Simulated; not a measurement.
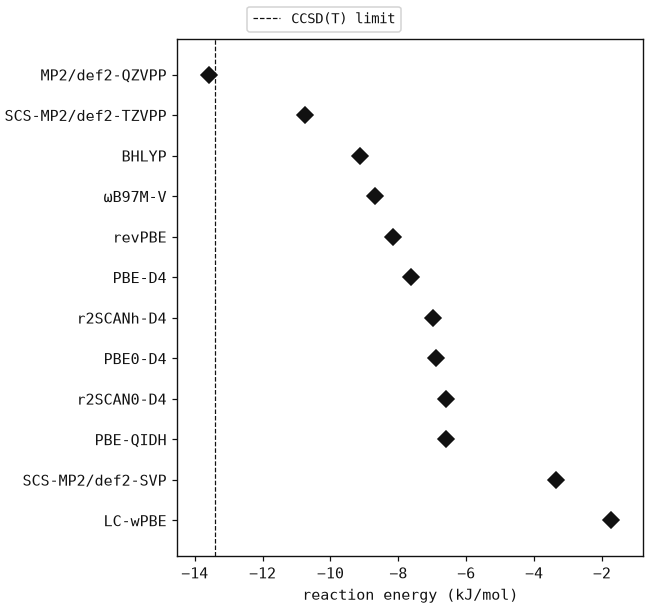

Electronic reaction energy of SnNH₅O ([NH2][SnH2][OH]) + BNH₄S (NBS) → SnNH₅SO ([NH2][SnH]([OH])[SH]) + BNH₄ (BN) (SMILES in brackets) at several levels (functionals in def2-TZVPP unless a basis is named), isolated molecules at PBE0-D4 triple-zeta geometries, minima by their frequencies, no zero-point or thermal terms. The line is frozen-core CCSD(T) at the basis limit (MP2 extrapolated from triple and quadruple zeta, plus CCSD(T) less MP2 in a smaller set). PBE-QIDH holds a correlation term that converges slowly with the basis, so part of the distance to the limit is basis error. No dispersion term is added to BHLYP, revPBE, PBE-QIDH and LC-wPBE. The distance of MP2/def2-QZVPP, SCS-MP2/def2-TZVPP and SCS-MP2/def2-SVP to the limit includes basis error. Core potentials past Kr. The limit lies 5.3 kJ/mol from CCSD(T)/def2-TZVPP, so the line itself is uncertain by a part of that.

Question: What range do the values span, the line included?

Answer: From −13.6 kJ/mol (MP2/def2-QZVPP) to −1.7 kJ/mol (LC-wPBE).

Question: Which level comes closest to the line (CCSD(T) limit), and which misses most?

Answer: Closest MP2/def2-QZVPP (−13.6 kJ/mol), against −13.4 kJ/mol; farthest LC-wPBE (−1.7 kJ/mol).

Caveats: outer-core shells are correlated without core-valence functions, which makes the correlated values less sure; spin-orbit coupling is left out, and with Sn it can shift these values.
